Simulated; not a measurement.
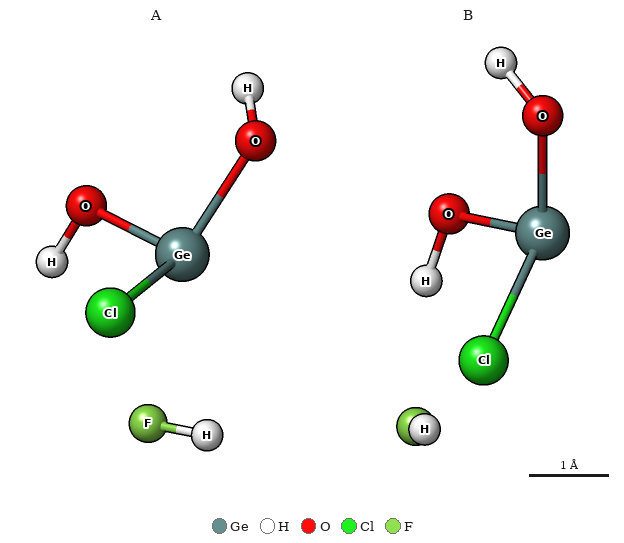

Two geometries of GeH3O2ClF (multiplicity 2), drawn at one scale. One is the start of a relaxation, the other its converged end. A ball-and-stick model, seen from a free direction.

Theory: UKS PBE0/def2-SVP. Settings: collinear spin; force threshold 0.03 eV/Å; at most 50 steps.

**Which one is relaxed?**

Structure B is the relaxed one. The run was meant to prepare an end point of a later path (reaction) calculation, from a guessed geometry; whether the relaxed structure still is that end point isn't judged here. An H atom moves most after the best rigid fit: 1.40 Å. By element the largest moves are H 1.40 Å, Cl 1.26 Å, O 0.78 Å, Ge 0.73 Å, F 0.65 Å. Near-neighbour distances that change, for instance: Cl–Ge 2.187 → 2.237 Å, Ge–O 1.781 → 1.767 Å, H–O 0.984 → 0.974 Å. Among the angles between lasting bonds that change: Cl–Ge–O 111.2° → 107.8°, O–Ge–O 103.2° → 105.5°. Among other motions, groups turn about Ge–O by about 35°. Over 33 accepted moves (40 points after the start) the energy falls by 0.336 eV. Largest force component: 0.66 eV/Å at the start, 0.023 eV/Å at the end. The line search rejected the trial steps at points 1, 6, 8, 19, 23, 30, 37 of the run, counted from 0.

Limits of the set-up: the start holds two separate molecules, 2.4 Å apart at their closest, whose relative position is a soft coordinate and is computed without a dispersion correction.

The PBE0/def2-SVP relaxation behind this (8 atoms in its input) took 93 s on 4 threads of AMD EPYC 7B13 (Zen 3), with a peak memory of 0.38 GiB. The command was `dft run input.yaml --threads 4 --pin off --max-ram 5120MiB --backend cpu --events-out ev --progress --plain --runs-dir out`. The host was shared with other jobs. The program was a development build.
